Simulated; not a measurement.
# Run report: HfTe₂, single-point calculation

- system: HfTe₂ (slab, 6 atoms in the cell)
- method: DFT PBE+D3(BJ), scalar-relativistic, plane waves, PAW, PAW set soft_1, no spin polarisation

Figures and captions count atoms from 1; the log counts them from 0 in places.

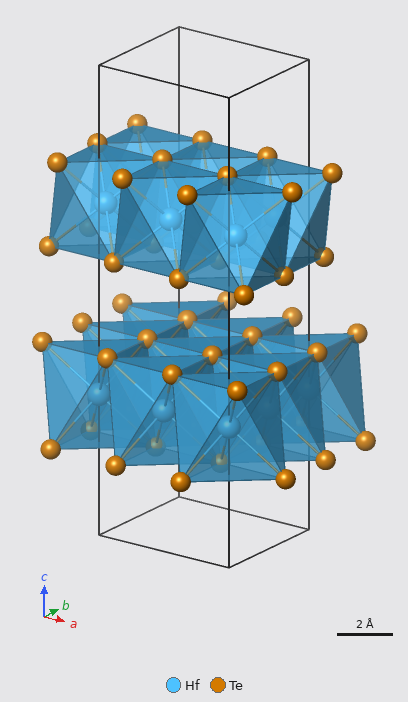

*The input geometry (polyhedral view of the 2 × 2 repeat of the cell, with the vacuum cut short, seen slightly off an axis; polyhedra are completed across the faces of the cell).*

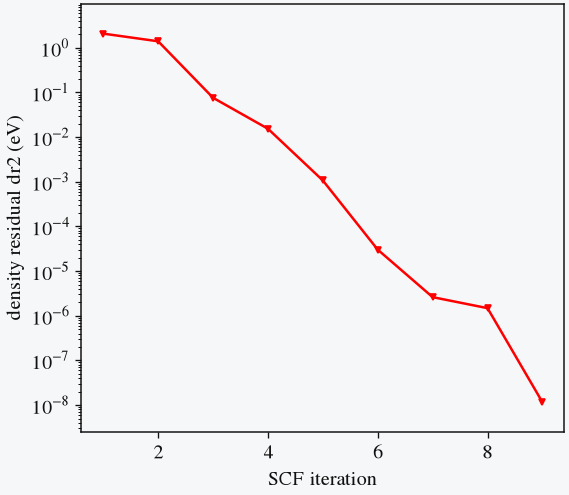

*Convergence of the self-consistent field: density residual dr2 against the SCF iteration.*

The residual falls at every step.

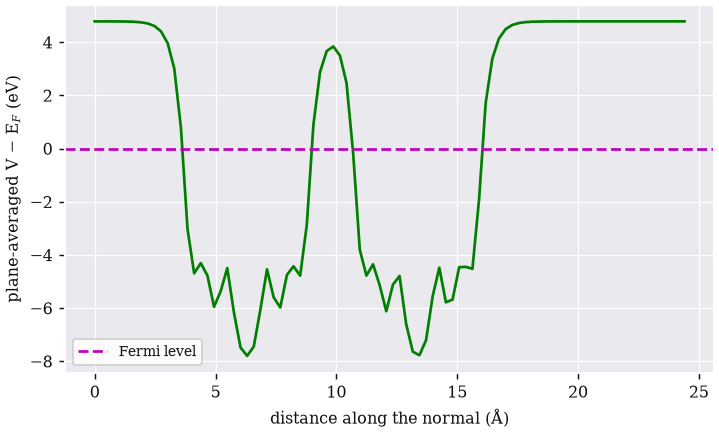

*Plane average of the electrostatic potential energy of an electron across the cell, from the Fermi level.*

The vacuum level lies 4.78 eV above the Fermi level.

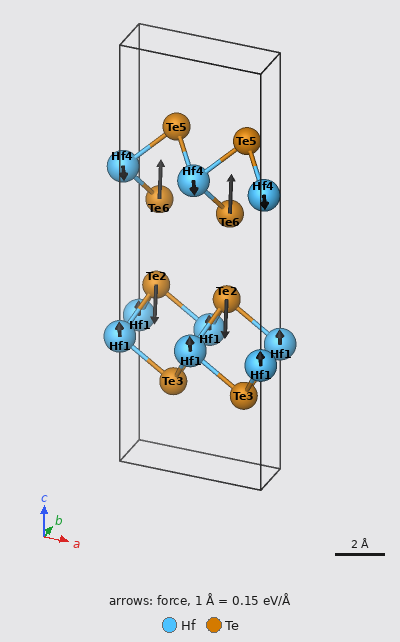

*Forces on the atoms as black arrows (ball-and-stick view of the 2 × 1 repeat of the cell, with the vacuum cut short, seen slightly off an axis; atoms are numbered from 1 in the order of the input); the smallest are left out.*

The largest act on Te2, Te6 (0.25 eV/Å); Hf1, Hf4 (0.10 eV/Å). The geometry is not a stationary point of this energy.

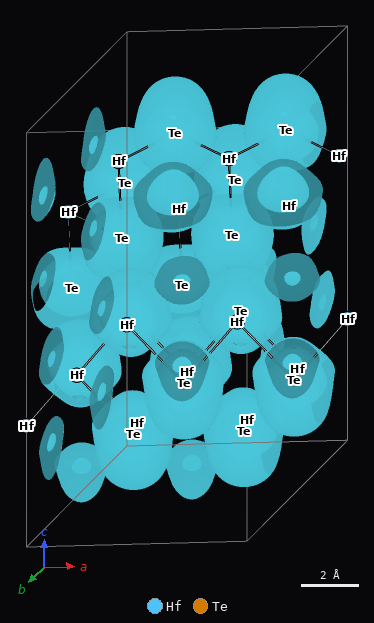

*Isosurface of the electron localisation function at 0.6 (cyan), seen at an oblique angle. Core shells and regions of very low density are left out. Sticks mark near contacts.*

Counts are for one cell; the picture repeats the cell along the surface. Profiles from the grid: Hf–Te (2.88 Å): the ELF is about 0.55 at the midpoint; a polar contact without a shared pair, in a metal. The fields are those of the smooth PAW valence density.

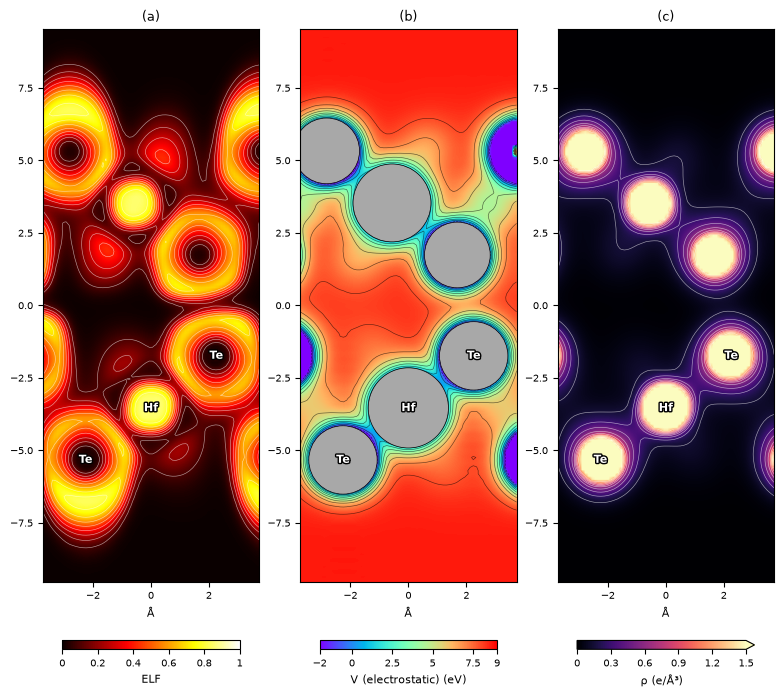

*(a) ELF; (b) electrostatic potential energy of an electron; (c) valence pseudo-density on the (110) plane of the calculation cell, a cut from vacuum to vacuum. Grey discs, where drawn, cover atomic cores.*

Atoms in the plane: Hf and Te. Hf–Te (2.88 Å): ρ is about 0.36 e/Å³ halfway; the ELF is about 0.55 at the midpoint; a polar contact without a shared pair, in a metal. The density dies away to nearly zero in the vacuum. The strong features right at Hf lie inside the PAW spheres (semicore, d or f shells) and say nothing about bonding.

The input and output of the run follow.

Input:
```yaml
crystal:
  lattice:
    - [3.9048264676, 0.0, 0.0]
    - [-1.9524132338, 3.3816789183, 0.0]
    - [0.0, 0.0, 24.6799808171]
  atoms:
    - { symbol: Hf, position: [0.0, 0.0, 0.2550648338] }
    - { symbol: Te, position: [0.3333333333, 0.6666666667, 0.3277956522] }
    - { symbol: Te, position: [0.6666666667, 0.3333333333, 0.1823340153] }
    - { symbol: Hf, position: [1.0, 1.1666666667, 0.5415314425] }
    - { symbol: Te, position: [0.6666666667, 0.5, 0.614262261] }
    - { symbol: Te, position: [0.3333333333, 0.8333333333, 0.468800624] }
basis:
  ecutwfc: 420
kpoints:
  mp_grid: { grid: [9, 9, 1] }
hamiltonian:
  xc: pbe
  pseudopotentials: { kind: paw, paw: { folder: soft_1 } }
  dispersion: d3bj
scf:
  occupations: { method: gaussian, width: 0.1 }
output:
  forces: true
  eigenvalues: true
  write_density: true
  write_potential: true
  elf: true
  volumetric_format: npy
efield:
  axis: 3
  dipole_correction: true
  ramp_width: 0.04
```

Launched with:
```bash
dft run input.yaml --threads 2 --pin off --max-ram 6144MiB --backend cpu --events-out ev --progress --plain --runs-dir out
```

Output:
```
Engine: dft, aarch64-unknown-linux-gnu
Pseudopotentials: kind: paw
Pseudopotential: Hf, paw, valence charge 26, recommended cutoff 420 eV (normal), [file]
Pseudopotential: Te, paw, valence charge 16, recommended cutoff 420 eV (normal), [file]
Functional definition: PBE
  parameter kappa = 0.804
  parameter beta = 0.06672455060314922
  exchange = pbe_x(kappa = kappa, mu = beta*pi^2/3)
  correlation = pbe_c(beta = beta)
Crystal: 6 atoms, lattice volume = 325.896 Å³
Basis set: ecut = 420 eV, 6479 PW (Γ), exchange–correlation on 54×54×360 points (8 copies of the dense FFT grid, shifted against one another)
Bands: 70, of which v1, the nominal top of the filled ones, is band 58 counted from 1 (57 counted from 0)
Symmetry: 1 space group operations
k-points: 41 of 81 (time reversal used)
Non-local potential: Hf, projectors of the file, l = 0: 3, l = 1: 2, l = 2: 2, l = 3: 3
Non-local potential: Te, projectors of the file, l = 0: 2, l = 1: 2, l = 2: 2, l = 3: 1
PAW form: soft (Blöchl's): semilocal exchange-correlation on the pseudo side does not see the compensation charge
PAW one-centre angular grid: Hf, 590 points (default); XC on 64 Gauss nodes
PAW one-centre angular grid: Te, 590 points (default); XC on 64 Gauss nodes
Initial density: superposition of atomic densities (neutral atoms: chi_scale 0, normalization atom)
Initial wavefunctions: pseudopotential atomic-orbital guess
Functional: x = pbe(κ = 0.804, μ = 0.2195149727645171), c = pbe(β = 0.06672455060314922)
iter 1 solved again at ethr=1.80e-3 eV; its pass at ethr=3.10e-3 eV (dr2=2.08e0 eV) is discarded
SCF iter   1: F=—  HF=-59372.062116 eV  |F-HF|=—  |Δ(HF+E_count)|=         —  Δρ=2.11e-2  dr2=2.08e0  ethr=1.80e-3  p=-0.000 e·Å  D=-1.95e-7 V/Å  ΔV_dip=0.00 eV  dr2_dipole=7.70e-12  V_vac-E_F(+/−)=5.60/5.60 eV  ⟨swp⟩=1.3  Hψ=14961  notcnv=0
efield: sawtooth ramp at fractional position 0.8783 (placed from the atoms, in the widest stretch of the axis that holds none; the zero of the levels goes with the place), width 0.0400; the density the first Hamiltonian is built on has a dipole p = -0.000 e·Å; the dipole correction subtracts the counter field D = -1.95e-7 V/Å, which shifts the + side's vacuum level by +0.00 eV against the − side's; the planar-averaged density in the ramp window peaks in size at 3.4e-6 e/Å³
preconditioner: auto → LDOS  [insulator: Δε(μ)=0.179 eV  Ē_g=11.165 eV  σ=0.100 eV  W_gap=0.63  n_scr=84 (ndim 8)  ℏωp=15.9 eV  f_vac=0.438  D(μ)=0.91/eV (n_scr^D=4)  ε∞_Penn≈3.0  β→1.0]
SCF iter   2: F=—  HF=-59372.121180 eV  |F-HF|=—  |Δ(HF+E_count)|=   5.91e-2  Δρ=1.59e-2  dr2=1.40e0  ethr=1.79e-3  p=0.000 e·Å  D=7.74e-5 V/Å  ΔV_dip=-0.00 eV  dr2_dipole=3.67e-5  V_vac-E_F(+/−)=4.19/4.19 eV  ⟨swp⟩=4.0  Hψ=8316  notcnv=0  defer=144
SCF iter   3: F=—  HF=-59371.620843 eV  |F-HF|=—  |Δ(HF+E_count)|=   5.00e-1  Δρ=4.29e-3  dr2=7.60e-2  ethr=1.21e-3  p=0.000 e·Å  D=1.15e-5 V/Å  ΔV_dip=-0.00 eV  dr2_dipole=1.86e-7  V_vac-E_F(+/−)=4.88/4.88 eV  ⟨swp⟩=3.1  Hψ=5782  notcnv=0  defer=187
SCF iter   4: F=—  HF=-59371.585510 eV  |F-HF|=—  |Δ(HF+E_count)|=   3.53e-2  Δρ=1.58e-3  dr2=1.54e-2  ethr=6.55e-5  p=-0.000 e·Å  D=-3.06e-5 V/Å  ΔV_dip=0.00 eV  dr2_dipole=3.30e-7  V_vac-E_F(+/−)=4.85/4.84 eV  ⟨swp⟩=2.0  Hψ=5427  notcnv=0  defer=205
SCF iter   5: F=—  HF=-59371.581886 eV  |F-HF|=—  |Δ(HF+E_count)|=   3.62e-3  Δρ=4.36e-4  dr2=1.07e-3  ethr=1.33e-5  p=-0.000 e·Å  D=-2.30e-6 V/Å  ΔV_dip=0.00 eV  dr2_dipole=2.80e-8  V_vac-E_F(+/−)=4.78/4.78 eV  ⟨swp⟩=2.4  Hψ=4720  notcnv=0  defer=205
SCF iter   6: F=—  HF=-59371.581995 eV  |F-HF|=—  |Δ(HF+E_count)|=   1.09e-4  Δρ=1.31e-4  dr2=3.02e-5  ethr=9.21e-7  p=-0.000 e·Å  D=-5.13e-6 V/Å  ΔV_dip=0.00 eV  dr2_dipole=1.96e-9  V_vac-E_F(+/−)=4.78/4.78 eV  ⟨swp⟩=2.8  Hψ=4246  notcnv=0  defer=205
SCF iter   7: F=—  HF=-59371.582064 eV  |F-HF|=—  |Δ(HF+E_count)|=   6.85e-5  Δρ=4.35e-5  dr2=2.61e-6  ethr=2.61e-8  p=0.000 e·Å  D=1.15e-6 V/Å  ΔV_dip=-0.00 eV  dr2_dipole=1.67e-10  V_vac-E_F(+/−)=4.78/4.78 eV  ⟨swp⟩=2.6  Hψ=5298  notcnv=0  defer=213
SCF iter   8: F=—  HF=-59371.582071 eV  |F-HF|=—  |Δ(HF+E_count)|=   6.85e-6  Δρ=1.19e-5  dr2=1.48e-6  ethr=2.25e-9  p=-0.000 e·Å  D=-3.22e-6 V/Å  ΔV_dip=0.00 eV  dr2_dipole=2.17e-10  V_vac-E_F(+/−)=4.78/4.78 eV  ⟨swp⟩=2.1  Hψ=4962  notcnv=0  defer=213
SCF iter   9: F=-59371.582071 eV  HF=-59371.582071 eV  |F-HF|=1.12e-8  |Δ(HF+E_count)|=   1.75e-7  Δρ=1.99e-6  dr2=1.16e-8  ethr=8.62e-11  p=0.000 e·Å  D=1.07e-10 V/Å  ΔV_dip=-0.00 eV  dr2_dipole=4.78e-12  V_vac-E_F(+/−)=4.78/4.78 eV  ⟨swp⟩=18.4  Hψ=26158  notcnv=0
SCF 1 converged in 9 iterations: F = -59371.582071 eV  dr2 = 1.16e-8
  greatest PAW one-centre occupation: 0.998 electrons in one spin orbital (limit 2), on the Hf atom at site 3 (counted from 0), in its partial waves of l = 0
WARN: The input density's exchange-correlation potential varies sharply where the density is thin. Do not read a vacuum level from v_tot or v_xc, or from such a field of the output density. On a cell that repeats whose density bears no net charge and no dipole along the vacuum's axis use v_es (v_loc + v_h of the components); under efield.dipole_correction with no amplitude use v_es + v_field, which holds any external_charges[].barrier, or the levels of the report's work_function block, which leave it out; under a non-zero efield.amplitude the vacuum is tilted and has no level; on a cell that repeats and bears such a dipole with no correction it is tilted too, and efield.dipole_correction with no amplitude gives each side of its ramp a level where efield: is served; in a cell that repeats whose density bears a net charge (total_charge, or a fill off its count) it is curved and has none; of a slab under crystal.periodic whose density bears no net charge use v_es, which has a level on each side, short of where the two are joined; of another it falls or rises all the way out and has none; of a slab beside external_charges read slab_vacuum_level instead, which it has where they leave it neutral. The grid or the basis barely resolves most such structure, and the values can differ between equally converged runs; as a rule a tighter scf.convergence.dr2_threshold does not remove it. Where the density itself ripples (under the LDA too) a higher basis.ecutwfc lessens it. The files hold the spikes' plane waves up to the density's cutoff. Files: v_tot and the like, and their columns of v_z.tsv (output.write_potential); v_xc and the like, and their columns of v_comp_z.tsv (output.write_potential_components); where files of the output density stand in their place, no point of their own thin density is over the threshold below, and this is of outcome.potential() and, of a run that writes arrays (npy), the arrays of these names. Measured: with its Gaussian average of σ = 0.25 Å subtracted twice, the exchange-correlation potential is over 0.1 eV at 2 of the grid points where the equally averaged density (valence and model cores) is under 1e-3 e/Å³, and 0.105 eV at the most among them, at an averaged density of 5.3e-8 e/Å³. See output.write_potential in the manual, Limitations
SCF converged after 9 iterations
Free energy (F): -59371.582071 eV
Harris-Foulkes:  -59371.582071 eV  (|F-HF|=1.12e-8)
Internal energy: -59371.572530 eV  (E = F + TS)
E sigma→0 (E₀):  -59371.577300 eV
Entropy (-TS):   -0.009541 eV (-1.590 meV/atom)
Fermi energy:    3.864740 eV
Dipole field:    D = 0.000002 V/Å  (p = 0.000004 e·Å, saw-weighted, corrected)
Work function:   Φ+ = 4.7839 eV   Φ− = 4.7840 eV
Levels:          The Fermi level and band energies are counted from a zero that moves with the ramp; work functions are not
--- Per-component energies (eV) ---
  E_band       = -2138.175240
  E_kinetic    = 1500.732924
  E_local      = -106623.180704  (includes V_loc(G=0)·N_el)
  E_nonlocal   = 386.195279
  E_hartree    = 52610.200651
  E_xc         = -1020.073117
  E_vxc        = -913.800522  (∫ρ·V_xc dr)
  E_paw        = -34083.768649  (= ΣΔE_a)
  E_vpaw       = -1708.516602  (= ΣTr[D̂ρ^β])
  E_aug_tail   = 0.000522  (compensation charges beyond the density's cutoff)
  E_efield     = 0.000000  (sawtooth field / dipole correction)
  E_vefield    = 0.000000  (∫n·V_field dr)
  E_ewald      = 27860.477327
  E_disp       = -2.156763  (pairwise vdW)
  E_smearing   = -0.009541  (= −TS)
  E_closure    = 0.000000  (closes the sum)
  Σ components = -59371.582071   (vs F -59371.582071, Δ=0.00e0)
--- Forces (eV/Å), atoms counted from 1 ---
  atom   1  Hf     0.01295899    -0.02034032     0.10071504
  atom   2  Te     0.02528817    -0.04559466    -0.24338156
  atom   3  Te     0.00157391    -0.00303703    -0.00107175
  atom   4  Hf    -0.01113545     0.02139314    -0.10071456
  atom   5  Te    -0.00184313     0.00288158     0.00107437
  atom   6  Te    -0.02684193     0.04469742     0.24337917
  max |Σ_I F_I| component: 7.12e-7 eV/Å
--- Band table (eV; the first three rows and the last of 41) ---
  k-point 0: bands = ["-58.9387", "-58.9387", "-32.5314", "-32.5310", "-32.5257", "-32.5252", "-32.5158", "-32.5141", "-32.5131", "-32.5088", "-32.5085", "-32.5065", "-32.4326", "-32.4326", "-32.4322", "-32.4322", "-32.4106", "-32.4106", "-32.4098", "-32.4098", "-32.3985", "-32.3985", "-27.5287", "-27.5286", "-27.5183", "-27.5183", "-27.5156", "-27.5156", "-8.9066", "-8.9060", "-8.8825", "-8.8818", "-8.8810", "-8.8809", "-8.8677", "-8.8677", "-8.8676", "-8.8675", "-8.8630", "-8.8629", "-8.8624", "-8.8624", "-8.2523", "-8.0874", "-7.2668", "-7.0564", "-1.1248", "-0.4179", "1.8162", "1.9532", "1.9606", "1.9921", "1.9934", "3.0118", "4.3018", "4.3262", "4.4073", "4.4418", "4.7123", "4.9072", "4.9078", "4.9123", "4.9135", "5.2016", "7.8238", "7.9713", "8.0021", "8.1039", "8.1285", "8.1956"]
  k-point 1: bands = ["-58.9384", "-58.9384", "-32.5314", "-32.5309", "-32.5257", "-32.5251", "-32.5156", "-32.5139", "-32.5127", "-32.5088", "-32.5083", "-32.5061", "-32.4326", "-32.4323", "-32.4319", "-32.4316", "-32.4108", "-32.4106", "-32.4100", "-32.4098", "-32.3982", "-32.3982", "-27.5280", "-27.5267", "-27.5257", "-27.5247", "-27.5204", "-27.5180", "-8.9048", "-8.9043", "-8.8822", "-8.8822", "-8.8808", "-8.8801", "-8.8693", "-8.8691", "-8.8673", "-8.8672", "-8.8652", "-8.8648", "-8.8628", "-8.8624", "-8.1201", "-7.9519", "-7.2117", "-7.0093", "-0.9749", "-0.2670", "1.2338", "1.5499", "1.9854", "2.0268", "2.3428", "3.0731", "3.1832", "3.2835", "3.7564", "3.8436", "4.6853", "4.8814", "5.3377", "5.4462", "5.4999", "5.7502", "7.2927", "7.5589", "7.8623", "8.0640", "8.2025", "8.4313"]
  k-point 2: bands = ["-58.9379", "-58.9379", "-32.5318", "-32.5304", "-32.5260", "-32.5248", "-32.5156", "-32.5132", "-32.5117", "-32.5091", "-32.5075", "-32.5051", "-32.4328", "-32.4323", "-32.4305", "-32.4300", "-32.4114", "-32.4107", "-32.4105", "-32.4098", "-32.3973", "-32.3973", "-27.5528", "-27.5507", "-27.5257", "-27.5235", "-27.5183", "-27.5183", "-8.9006", "-8.9004", "-8.8854", "-8.8854", "-8.8782", "-8.8774", "-8.8717", "-8.8710", "-8.8679", "-8.8677", "-8.8667", "-8.8667", "-8.8622", "-8.8619", "-7.7616", "-7.5815", "-7.0597", "-6.8818", "-0.5876", "0.0888", "0.6089", "0.8989", "1.4924", "1.6312", "2.0000", "2.0568", "2.4046", "3.1710", "3.2376", "3.2760", "4.3321", "4.4958", "5.7104", "5.9589", "6.0275", "6.1589", "7.0492", "7.5250", "7.8187", "8.0269", "8.7755", "8.9998"]
  k-point 40: bands = ["-58.9369", "-58.9369", "-32.5315", "-32.5307", "-32.5259", "-32.5252", "-32.5138", "-32.5131", "-32.5118", "-32.5075", "-32.5062", "-32.5033", "-32.4324", "-32.4323", "-32.4282", "-32.4281", "-32.4121", "-32.4119", "-32.4101", "-32.4099", "-32.3958", "-32.3957", "-27.5897", "-27.5890", "-27.5386", "-27.5379", "-27.5058", "-27.5058", "-8.8950", "-8.8950", "-8.8908", "-8.8908", "-8.8805", "-8.8797", "-8.8705", "-8.8704", "-8.8670", "-8.8668", "-8.8652", "-8.8649", "-8.8607", "-8.8602", "-7.0708", "-6.8363", "-6.7022", "-6.5901", "-0.7512", "-0.5877", "0.0212", "0.3269", "0.7102", "1.3612", "1.5015", "1.7012", "1.9310", "2.1411", "2.2104", "2.6118", "4.4165", "4.6957", "5.9943", "6.2153", "6.6075", "6.6664", "7.1578", "7.5562", "7.8740", "8.4250", "8.4536", "9.0848"]
```

Summary:

| quantity | value |
| --- | --- |
| outcome | converged |
| electrons treated | 116 |
| free energy | −59371.5821 eV |
| work function, top face | 4.78 eV |
| work function, bottom face | 4.78 eV |
| Fermi energy | 3.865 eV |
| gap on the k-point mesh | none (metallic) |
| work function (upper face) | 4.78 eV |
| largest force (length of the vector) | 0.249 eV/Å |
| hardware | 2 threads of Arm Neoverse N1, 98 GiB of memory available, shared host |
| wall time | 2.1 min (CPU time 4.3 min) |
| peak memory | 0.97 GiB |

Warnings of the run: the exchange-correlation potential is rough where the density is thin. Spin–orbit coupling is left out, which matters for Hf.
